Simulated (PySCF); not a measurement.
**C₂H₁₀N₂Na (charge +1): NMR shielding calculation**

- system: C₂H₁₀N₂Na, charge +1
- method: GIAO PBE0/pcSseg-1 NMR shielding, non-relativistic, gas phase (PySCF 2.14.0)

The geometry comes from this level: GFN2-xTB, MD frame. Figures and captions count atoms from 1; the log counts them from 0 in places.

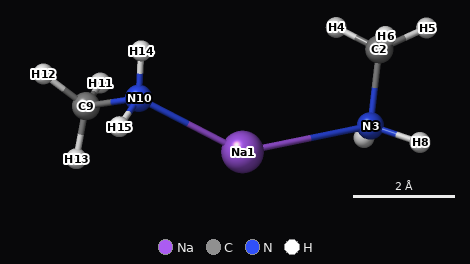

*The structure (ball-and-stick view, seen at a tilt; atoms are numbered from 1 in the order of the input). Sticks mark near contacts.*

Bond lengths as drawn: C–H 1.05 to 1.13 Å, C–N 1.47 to 1.53 Å, H–N 0.98 to 1.08 Å and N–Na 2.44 to 2.83 Å.

**Input**
```
{"job": {"kind": "nmr", "xc": "PBE0", "basis": "pcSseg-1", "pop": false}, "charge": 1, "multiplicity": 1, "parts": [{"atoms": "0-0", "charge": 1, "multiplicity": 1}, {"atoms": "1-7", "charge": 0, "multiplicity": 1}, {"atoms": "8-14", "charge": 0, "multiplicity": 1}]}
Na     0.805063     1.094567    -0.964558
C     -2.059890    -1.025153    -0.875082
N     -1.844183     0.318054    -1.585058
H     -1.254062    -1.652176    -1.131241
H     -3.044141    -1.517135    -0.989069
H     -2.102356    -0.826286     0.165812
H     -1.797645     0.092905    -2.625082
H     -2.793172     0.802033    -1.397869
C      3.859936    -0.045882    -1.033268
N      2.896444     0.301155     0.017415
H      3.484919    -0.829572    -1.654058
H      4.719305    -0.524441    -0.481248
H      4.068520     0.817300    -1.650368
H      2.840743    -0.447710     0.648179
H      3.359482     1.090155     0.403681
```

The first line tells a small driver script what to run in PySCF; the rest is the geometry in Å.

Command:
```bash
OMP_NUM_THREADS=1 python <driver script> task.json out
```

**Output**
```
coarse grid: 12120 points
cycle   1  E = -353.4323420905  dE =  1.239e-01  |g| = 3.796e-01  |ddm| = 2.923e+00
cycle   2  E = -353.4256617416  dE =  6.680e-03  |g| = 4.314e-01  |ddm| = 5.486e-01
cycle   3  E = -353.4656236744  dE = -3.996e-02  |g| = 5.570e-02  |ddm| = 3.037e-01
cycle   4  E = -353.4661798923  dE = -5.562e-04  |g| = 1.990e-02  |ddm| = 4.062e-02
cycle   5  E = -353.4662603203  dE = -8.043e-05  |g| = 5.217e-03  |ddm| = 1.369e-02
cycle   6  E = -353.4662656967  dE = -5.376e-06  |g| = 1.571e-03  |ddm| = 3.737e-03
final grid: 109440 points
cycle   7  E = -353.4906718385  dE = -2.961e-05  |g| = 9.276e-03  |ddm| = 1.814e-02
cycle   8  E = -353.4906638355  dE =  8.003e-06  |g| = 1.110e-02  |ddm| = 1.272e-02
cycle   9  E = -353.4906904417  dE = -2.661e-05  |g| = 8.187e-04  |ddm| = 7.152e-03
cycle  10  E = -353.4906905636  dE = -1.218e-07  |g| = 1.923e-04  |ddm| = 5.281e-04
cycle  11  E = -353.4906905714  dE = -7.840e-09  |g| = 3.700e-05  |ddm| = 1.303e-04
cycle  12  E = -353.4906905716  dE = -2.233e-10  |g| = 1.124e-05  |ddm| = 2.479e-05
```

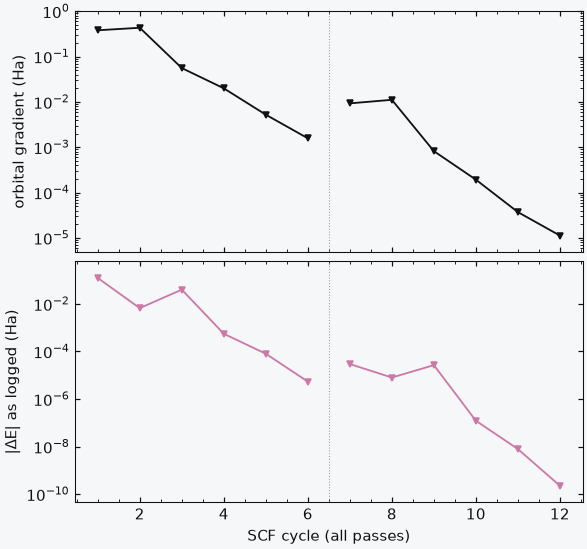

*Convergence of the self-consistent field: orbital gradient and size of the energy change against the SCF cycle. The dotted line marks the change from a coarse to the final integration grid.*

The first 6 cycles use a coarse grid, the final grid takes over at cycle 7, and the field converges after 12 cycles in all.

```
converged SCF energy = -353.4906905716

GIAO shielding tensors (ppm)
atom      isotropic    diamagn.    paramagn.     s11        s22        s33       span
  0 Na     589.056     630.038     -40.982    567.236    575.426    624.506     57.270
  1 C      152.502     248.902     -96.400    122.572    141.836    193.098     70.526
  2 N      228.693     312.412     -83.719    205.441    228.216    252.423     46.982
  3 H       29.954      32.412      -2.458     25.578     28.397     35.888     10.310
  4 H       28.186      27.265       0.920     23.934     25.814     34.809     10.875
  5 H       29.535      33.294      -3.760     25.494     28.213     34.897      9.403
  6 H       28.935      26.877       2.058     23.623     25.823     37.358     13.735
  7 H       28.009      26.173       1.836     20.996     25.777     37.255     16.259
  8 C      154.271     242.742     -88.471    135.499    139.283    188.031     52.532
  9 N      253.709     316.575     -62.866    229.213    255.943    275.971     46.758
 10 H       29.422      29.126       0.296     25.464     28.117     34.685      9.221
 11 H       27.083      22.429       4.654     21.434     25.446     34.368     12.934
 12 H       29.096      26.353       2.742     25.535     26.874     34.878      9.342
 13 H       31.414      34.128      -2.714     24.563     28.009     41.669     17.106
 14 H       30.758      32.218      -1.460     22.839     28.790     40.646     17.808
```

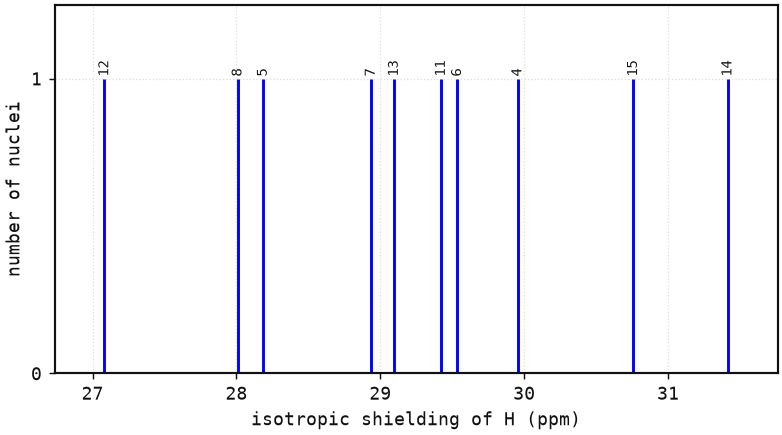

*Isotropic shieldings of the hydrogen nuclei in this fixed geometry, labelled by atom number; shielding grows to the right, so chemical shift grows to the left.*

The least shielded is H12 (27.1 ppm), the most shielded H14 (31.4 ppm).

**Summary**

```json
{"quantity": "outcome", "value": "converged"}
{"quantity": "total energy", "value": "−353.490691 hartree"}
{"quantity": "HOMO", "value": "−11.68 eV"}
{"quantity": "LUMO", "value": "−4.68 eV"}
{"quantity": "isotropic shielding, Na", "value": "589.1 ppm"}
{"quantity": "isotropic shielding, C", "value": "152.5 to 154.3 ppm"}
{"quantity": "isotropic shielding, N", "value": "228.7 to 253.7 ppm"}
{"quantity": "isotropic shielding, H", "value": "27.1 to 31.4 ppm"}
{"quantity": "hardware", "value": "1 CPU thread, shared host"}
{"quantity": "wall time", "value": "16 s"}
{"quantity": "peak memory", "value": "0.67 GiB"}
```

Hardware used: one thread of Arm Neoverse N1. The machine was shared with other jobs.
